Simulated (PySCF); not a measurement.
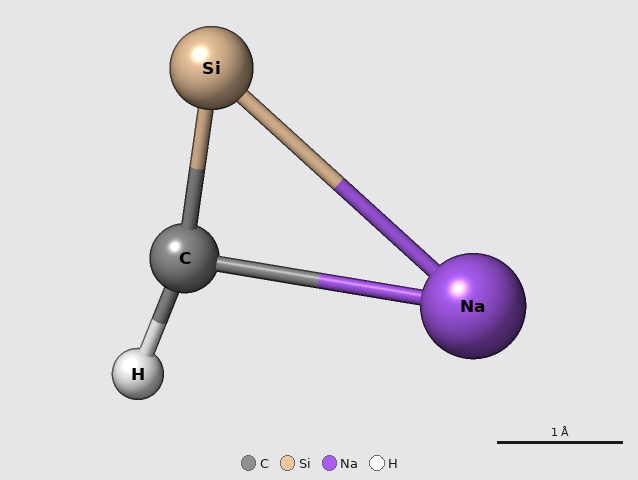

A ball-and-stick model of a molecule. Every bond is drawn as one stick, whatever its order.

The computed structure is the end point of a PBE0-D4/def2-TZVP optimisation. No frequency run is at hand to confirm it as a minimum.

What does the picture show?

The molecule is CHNaSi. The point group is Cs. All atoms lie on one plane. Coordination, clear cases only: 1 C T-shaped.

Timing: the PBE0-D4/def2-TZVP run behind this (4 atoms in its input) took 61 s (wall time) on 2 threads of Arm Neoverse V1. The host was shared with other jobs, which can slow a run.
